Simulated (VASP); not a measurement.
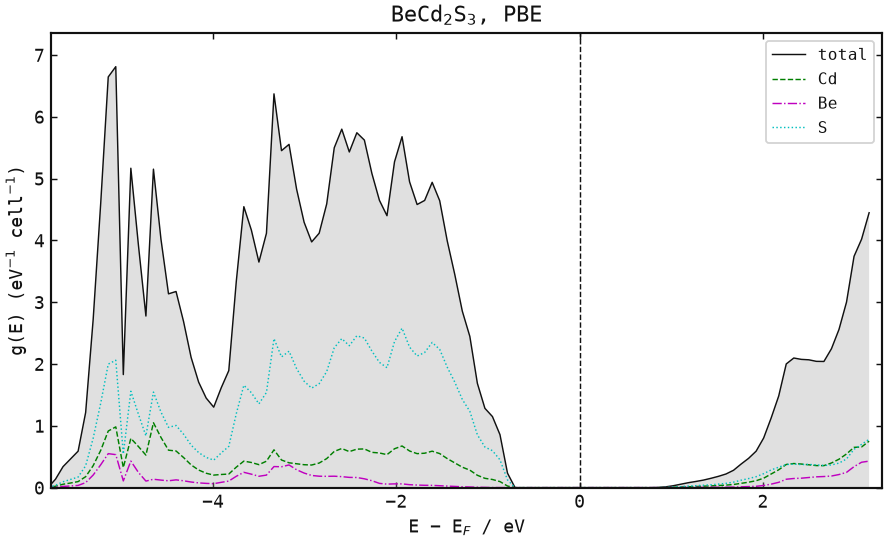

Density of states. Energies are counted from the Fermi level. The partial curves are projected inside the PAW spheres; the rest of the total lies in parts that aren't drawn and between the spheres.

Calculation on BeCd2S3, space group P3m1, 6 atoms in the cell; a = 3.930 Å, c = 9.891 Å (hexagonal axes).

Level of theory: PBE, VASP PAW PBE potentials, release 64 (Be, Cd, S), no spin polarisation, no spin-orbit coupling, 8×8×4 k mesh in the self-consistent step, 520 eV cutoff, Gaussian smearing of 0.03 eV; code VASP.

Is there a gap at the Fermi level, and how wide?

Answer. There is a gap; over the k points computed it is 1.53 eV.

Which states form the band edges?

Answer. By projected weight, the top eV of the valence band is S (80 %) and Cd (19 %); the bottom eV of the conduction band is S (59 %) and Cd (35 %).

The density of states was taken on a 12×12×6 mesh with the tetrahedron method. LDA, GGA and most meta-GGA functionals understate gaps. The cell was built by a generator and needn't be a form met in nature.

Run time: the VASP run behind this (6 atoms in its input) took 1.9 min of wall time on 4 MPI ranks of Intel Xeon Platinum 8488C (Sapphire Rapids). Launch command: `mpirun -np 4 vasp_std > vasp.out`. The host was shared, so the time is rough.
